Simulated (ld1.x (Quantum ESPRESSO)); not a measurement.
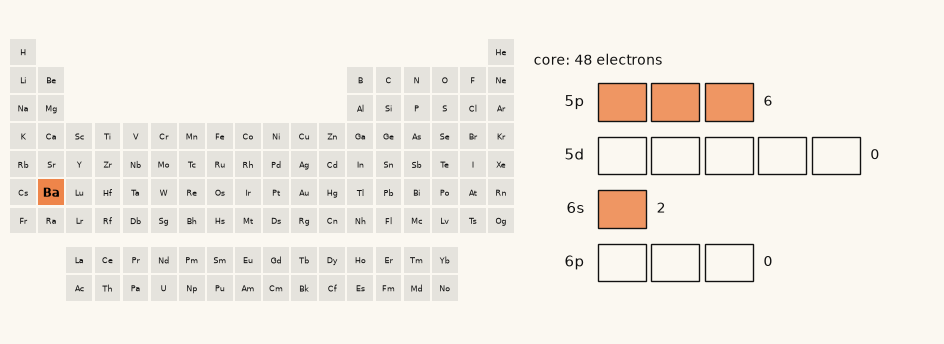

Fig. 1: Left, the place of barium in the periodic table; right, the valence shells of the reference configuration: a box for each of the 2l + 1 orbitals, shaded by the share of the shell that is filled, with the electron count at the right.

## Pseudopotential generation, with input and output: Ba

- system: barium (Ba, Z = 56), core [Kr] 4d10 5s2, reference valence 5p6 5d0 6s2 6p0, valence charge 8.
- method: ultrasoft potential, PBEsol, scalar-relativistic, made with ld1.x (Quantum ESPRESSO) 7.5

## The input
```
 &input
   title='Ba', zed=56., rel=1, dft='PBESOL', iswitch=3,
   config='[Xe] 5d0 6s2 6p0',
   nld=3, rlderiv=4.65, eminld=-3.0, emaxld=5.0, deld=0.02
 /
 &inputp
   pseudotype=3, tm=.true., lloc=-1, rcloc=2.40,
   nlcc=.true., new_core_ps=.true., rcore=2.05,
   which_augfun='PSQ', rmatch_augfun_nc=.true.,
   file_pseudopw='Ba.UPF', file_wfcaegen='ae.wfc', file_wfcncgen='nc.wfc', file_beta='beta', file_chi='chi', file_wfcusgen='us.wfc'
 /
6
6S  1  0   2.00   0.00  2.30  3.10  0.0
6S  1  0   0.00   0.85  2.30  3.10  0.0
5P  2  1   6.00   0.00  2.65  2.85  0.0
6P  3  1   0.00   0.00  2.65  2.85  0.0
5D  3  2   0.00   0.00  3.50  4.30  0.0
5D  3  2   0.00   1.05  3.50  4.30  0.0
 &test
   configts(1)='5p6 5d0 6s2 6p0'
 /
```

Hardware: 1 CPU thread, shared host.

Command:
```bash
ld1.x < Ba.in > Ba.out
```

## The program's output
```
     Program LD1 v.7.5
     --------------------------- All-electron run ----------------------------

     Ba
     scalar relativistic calculation

     atomic number is 56.00
     dft =PBESOL   lsd =0 sic =0 latt =0  beta=0.20 tr2=1.0E-14
     Exchange-correlation= PBESOL
                           (   1   4  10   8   0   0   0)
     mesh =1251 r(mesh) =  99.44933 a.u. xmin = -7.00 dx = 0.01250
     1 Ry =  13.60569312 eV, c = 137.03599908

     n l     nl                  e(Ry)          e(Ha)          e(eV)
     1 0     1S 1( 2.00)     -2737.2946     -1368.6473    -37242.7898
     2 0     2S 1( 2.00)      -432.6795      -216.3397     -5886.9044
     2 1     2P 1( 6.00)      -388.0417      -194.0208     -5279.5762
     3 0     3S 1( 2.00)       -91.3165       -45.6583     -1242.4245
     3 1     3P 1( 6.00)       -77.0084       -38.5042     -1047.7523
     4 0     4S 1( 2.00)       -17.9031        -8.9516      -243.5845
     4 1     4P 1( 6.00)       -13.2869        -6.6435      -180.7778
     3 2     3D 1(10.00)       -56.2159       -28.1079      -764.8561
     5 0     5S 1( 2.00)        -2.4771        -1.2386       -33.7033
     5 1     5P 1( 6.00)        -1.3775        -0.6887       -18.7413
     4 2     4D 1(10.00)        -6.5862        -3.2931       -89.6093
     5 2     5D 1( 0.00)        -0.1491        -0.0745        -2.0282
     6 0     6S 1( 2.00)        -0.2386        -0.1193        -3.2466
     6 1     6P 1( 0.00)        -0.0904        -0.0452        -1.2294

     final scf error:  1.0E-14 reached in  25 iterations

     Etot =  -16264.727133 Ry,   -8132.363567 Ha, -221292.886106 eV

     Ekin =   17169.493435 Ry,    8584.746717 Ha,  233602.858751 eV
     Encl =  -39362.846359 Ry,  -19681.423179 Ha, -535558.808002 eV
     Eh   =    6317.105718 Ry,    3158.552859 Ha,   85948.601827 eV
     Exc  =    -388.479928 Ry,    -194.239964 Ha,   -5285.538681 eV

     normalization and overlap integrals

     s(1S/1S) =  1.000000  <r> =   0.0256  <r2> =    0.0009  r(max) =   0.0164
     s(2S/2S) =  1.000000  <r> =   0.1098  <r2> =    0.0142  r(max) =   0.0930
     s(2P/2P) =  1.000000  <r> =   0.0962  <r2> =    0.0113  r(max) =   0.0742
     s(3S/3S) =  1.000000  <r> =   0.2921  <r2> =    0.0975  r(max) =   0.2657
     s(3P/3P) =  1.000000  <r> =   0.2901  <r2> =    0.0975  r(max) =   0.2591
     s(4S/4S) =  1.000000  <r> =   0.6741  <r2> =    0.5127  r(max) =   0.6217
     s(4P/4P) =  1.000000  <r> =   0.7158  <r2> =    0.5827  r(max) =   0.6535
     s(3D/3D) =  1.000000  <r> =   0.2667  <r2> =    0.0839  r(max) =   0.2148
     s(5S/5S) =  1.000000  <r> =   1.6374  <r2> =    3.0154  r(max) =   1.4728
     s(5P/5P) =  1.000000  <r> =   1.9200  <r2> =    4.1879  r(max) =   1.6689
     s(4D/4D) =  1.000000  <r> =   0.8007  <r2> =    0.7451  r(max) =   0.6957
     s(5D/5D) =  1.000000  <r> =   3.5499  <r2> =   15.4255  r(max) =   2.4897
     s(6S/6S) =  1.000000  <r> =   4.7654  <r2> =   25.6518  r(max) =   4.1564
     s(6P/6P) =  1.000000  <r> =   6.3770  <r2> =   46.3946  r(max) =   5.4040

     ------------------------ End of All-electron run ------------------------

     --------------------- Generating US pseudopotential ---------------------

      Generating local potential from pseudized AE potential:
      Matching radius rcloc =   2.4000

      Local pseudo, rcloc= 2.398 Estimated cut-off energy=     4.35 Ry

      Computing core charge for nlcc:

       r > 2.06 : true rho core
      Core charge pseudized with two Bessel functions
      Integrated core pseudo-charge :   4.61
      Wfc-us  6S rcutus= 3.079  Estimated cut-off energy=    12.36 Ry
      Wfc-us  6S rcutus= 3.079  Estimated cut-off energy=     5.24 Ry
      Wfc-us  5P rcutus= 2.857  Estimated cut-off energy=    10.37 Ry
      Wfc-us  6P rcutus= 2.857  Estimated cut-off energy=    18.79 Ry
      Wfc-us  5D rcutus= 4.262  Estimated cut-off energy=     6.35 Ry
      Wfc-us  5D rcutus= 4.262  Estimated cut-off energy=     6.00 Ry

      Problem with multipole  5  2:  5  2 l3=  4      0.0000154

     Q pseudized with Bessel functions
     Expected ecutrho=      69.5657 due to l1=  0   l2=  2

       Warning: n=1, l=0 expected 0 nodes, found 1
       Setting wfc to zero for this iteration
       (This warning will only be printed once per wavefunction)

       Zero norm: self consistency problem; state:  3 (l=  0, j=0.0)

     ------------------- End of pseudopotential generation -------------------

     --------------------------- All-electron run ----------------------------

     Ba
     scalar relativistic calculation

     atomic number is 56.00
     dft =PBESOL   lsd =0 sic =0 latt =0  beta=0.20 tr2=1.0E-14
     Exchange-correlation= PBESOL
                           (   1   4  10   8   0   0   0)
     mesh =1251 r(mesh) =  99.44933 a.u. xmin = -7.00 dx = 0.01250
     1 Ry =  13.60569312 eV, c = 137.03599908

     n l     nl                  e(Ry)          e(Ha)          e(eV)
     1 0     1S 1( 2.00)     -2737.2946     -1368.6473    -37242.7898
     2 0     2S 1( 2.00)      -432.6795      -216.3397     -5886.9044
     2 1     2P 1( 6.00)      -388.0417      -194.0208     -5279.5762
     3 0     3S 1( 2.00)       -91.3165       -45.6583     -1242.4245
     3 1     3P 1( 6.00)       -77.0084       -38.5042     -1047.7523
     4 0     4S 1( 2.00)       -17.9031        -8.9516      -243.5845
     4 1     4P 1( 6.00)       -13.2869        -6.6435      -180.7778
     3 2     3D 1(10.00)       -56.2159       -28.1079      -764.8561
     5 0     5S 1( 2.00)        -2.4771        -1.2386       -33.7033
     5 1     5P 1( 6.00)        -1.3775        -0.6887       -18.7413
     4 2     4D 1(10.00)        -6.5862        -3.2931       -89.6093
     5 2     5D 1( 0.00)        -0.1491        -0.0745        -2.0282
     6 0     6S 1( 2.00)        -0.2386        -0.1193        -3.2466
     6 1     6P 1( 0.00)        -0.0904        -0.0452        -1.2294

     final scf error:  1.0E-14 reached in  25 iterations

     Etot =  -16264.727133 Ry,   -8132.363567 Ha, -221292.886106 eV

     Ekin =   17169.493435 Ry,    8584.746717 Ha,  233602.858751 eV
     Encl =  -39362.846359 Ry,  -19681.423179 Ha, -535558.808002 eV
     Eh   =    6317.105718 Ry,    3158.552859 Ha,   85948.601827 eV
     Exc  =    -388.479928 Ry,    -194.239964 Ha,   -5285.538681 eV

     normalization and overlap integrals

     s(1S/1S) =  1.000000  <r> =   0.0256  <r2> =    0.0009  r(max) =   0.0164
     s(2S/2S) =  1.000000  <r> =   0.1098  <r2> =    0.0142  r(max) =   0.0930
     s(2P/2P) =  1.000000  <r> =   0.0962  <r2> =    0.0113  r(max) =   0.0742
     s(3S/3S) =  1.000000  <r> =   0.2921  <r2> =    0.0975  r(max) =   0.2657
     s(3P/3P) =  1.000000  <r> =   0.2901  <r2> =    0.0975  r(max) =   0.2591
     s(4S/4S) =  1.000000  <r> =   0.6741  <r2> =    0.5127  r(max) =   0.6217
     s(4P/4P) =  1.000000  <r> =   0.7158  <r2> =    0.5827  r(max) =   0.6535
     s(3D/3D) =  1.000000  <r> =   0.2667  <r2> =    0.0839  r(max) =   0.2148
     s(5S/5S) =  1.000000  <r> =   1.6374  <r2> =    3.0154  r(max) =   1.4728
     s(5P/5P) =  1.000000  <r> =   1.9200  <r2> =    4.1879  r(max) =   1.6689
     s(4D/4D) =  1.000000  <r> =   0.8007  <r2> =    0.7451  r(max) =   0.6957
     s(5D/5D) =  1.000000  <r> =   3.5499  <r2> =   15.4255  r(max) =   2.4897
     s(6S/6S) =  1.000000  <r> =   4.7654  <r2> =   25.6518  r(max) =   4.1564
     s(6P/6P) =  1.000000  <r> =   6.3770  <r2> =   46.3946  r(max) =   5.4040

     ------------------------ End of All-electron run ------------------------

     Computing logarithmic derivative in   4.62242

       Warning: n=2, l=1 expected 0 nodes, found 1
       Setting wfc to zero for this iteration
       (This warning will only be printed once per wavefunction)

       Zero norm: self consistency problem; state:  1 (l=  1, j=0.0)
       Zero norm: self consistency problem; state:  3 (l=  0, j=0.0)
       Zero norm: self consistency problem; state:  3 (l=  0, j=0.0)

 %%%%%%%%%%%%%%%%%%%%%%%%%%%%%%%%%%%%%%%%%%%%%%%%%%%%%%%%%%%%%%%%%%%%%%%%%%%%%%
     Error in routine chargeps (1):
     negative rho
 %%%%%%%%%%%%%%%%%%%%%%%%%%%%%%%%%%%%%%%%%%%%%%%%%%%%%%%%%%%%%%%%%%%%%%%%%%%%%%

     stopping ...
```

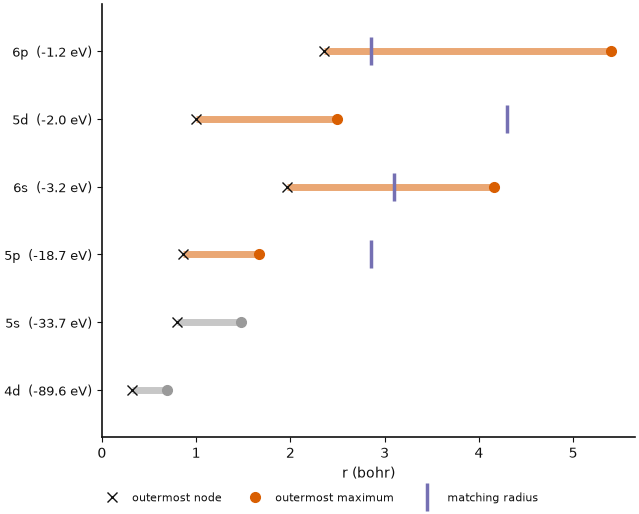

Fig. 2: Outer shells of the all-electron reference atom: each bar runs from the outermost node (or the nucleus) to the outermost maximum of u(r); the tick is the radius chosen for the pseudo-wave. Shells without a tick have no pseudo-wave of their own. Levels, nodes and maxima are from ld1.x, scalar-relativistic.

- Radii against the shells: 5p: 2.85 bohr, outside the maximum; 6s: 3.10 bohr, between node and maximum; 5d: 4.30 bohr, outside the maximum; 6p: 2.85 bohr, between node and maximum.

## What the run reported

- outcome: ended with an error

## Diagnosis

The generator stopped with the message “chargeps: negative rho”. In words: the spherical valence density built from the smooth waves and the augmentation charge turned negative at some radius.

Cost: the calculation behind this lasted 0.44 s of wall time on one thread (processor not recorded).
